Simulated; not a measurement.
# Run report: C2H6ClInO2, single-point calculation

The run: single-point calculation of C2H6ClInO2, SMILES C[O][In]([Cl])[O]C. Method and program: RKS PBE-QIDH/x2c-TZVPPall.

The geometry comes from this level: PBE0-D4/def2-TZVP.

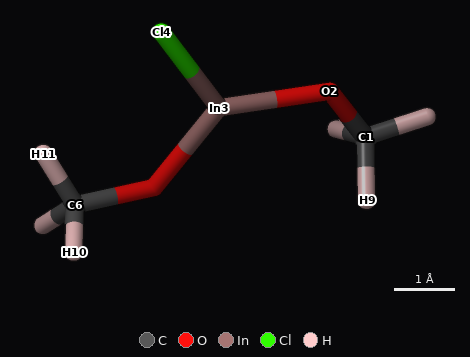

The input geometry (stick view, seen at a tilt; atoms are numbered from 1 in the order of the input). Sticks mark near contacts. Bond lengths as drawn: Cl–In 2.31 Å, C–H 1.09 to 1.10 Å, C–O 1.41 Å and In–O 1.96 to 1.97 Å.

## Input
```yaml
crystal:
  periodic: [false, false, false]
  atoms:
    - {symbol: C, position_ang: [-0.515583, -1.214511, 2.307174]}
    - {symbol: O, position_ang: [-0.276384, -1.882407, 1.087778]}
    - {symbol: In, position_ang: [0.082024, -0.885563, -0.562379]}
    - {symbol: Cl, position_ang: [0.456444, -1.996625, -2.549344]}
    - {symbol: O, position_ang: [0.083622, 1.082306, -0.553243]}
    - {symbol: C, position_ang: [0.414872, 1.839975, -1.693720]}
    - {symbol: H, position_ang: [-0.689605, -1.976372, 3.073040]}
    - {symbol: H, position_ang: [-1.400340, -0.567750, 2.268936]}
    - {symbol: H, position_ang: [0.335969, -0.602898, 2.628735]}
    - {symbol: H, position_ang: [1.491510, 2.044142, -1.737010]}
    - {symbol: H, position_ang: [0.126369, 1.360246, -2.637066]}
    - {symbol: H, position_ang: [-0.108888, 2.799465, -1.632890]}
basis:
  gaussian: {orbitals: x2c-TZVPPall}
hamiltonian: {xc: {name: PBE-QIDH}}
scf: {lower_state_search: off}
outputs: {forces: true}
output: {forces: true}
```

Launch command:
```bash
dft run in.yaml --threads 4 --pin off --events-out ev --progress --plain --max-ram 11315MiB
```

## Output
```
Error: YAML parse error: error: line 20 column 1: unknown field `outputs`, expected one of crystal, accuracy, basis, kpoints, hamiltonian, magnetization, projection, total_charge, correlation, batch, efield, external_charges, scf, relax, neb, saddle, md, ramp, phonons, dielectric, real_time, elastic, magnetic_configurations, gw, evaluate, workflow, output, checkpoint, execution
  --> <input>:20:1
   |
18 | hamiltonian: {xc: {name: PBE-QIDH}}
19 | scf: {lower_state_search: off}
20 | outputs: {forces: true}
   | ^ unknown field `outputs`, expected one of crystal, accuracy, basis, kpoints, hamiltonian, magnetization, projection, total_charge, correlation, batch, efield, external_charges, scf, relax, neb, saddle, md, ramp, phonons, dielectric, real_time, elastic, magnetic_configurations, gw, evaluate, workflow, output, checkpoint, execution
21 | output: {forces: true}
   |
```

## Outcome

- outcome: refused by the program
- hardware: 4 threads of Arm Neoverse V2, 23 GiB of memory available, shared host

## Diagnosis

This input holds a deliberate fault: key. The program refused the input: “YAML parse error: error: line 20 column 1: unknown field `outputs`, expected one of crystal, accuracy, basis, kpoints, hamiltonian, magnetization, projection, total_charge, correlation, batch, efield, external_charges, scf, relax, neb, saddle, md, ramp, phonons, dielectric, real_time, elastic, magnetic_configurations, …”

The run behind this (12 atoms in its input) lasted 0.05 s of wall time on 4 threads of Arm Neoverse V2. The machine was shared with other jobs. The program was a development build.
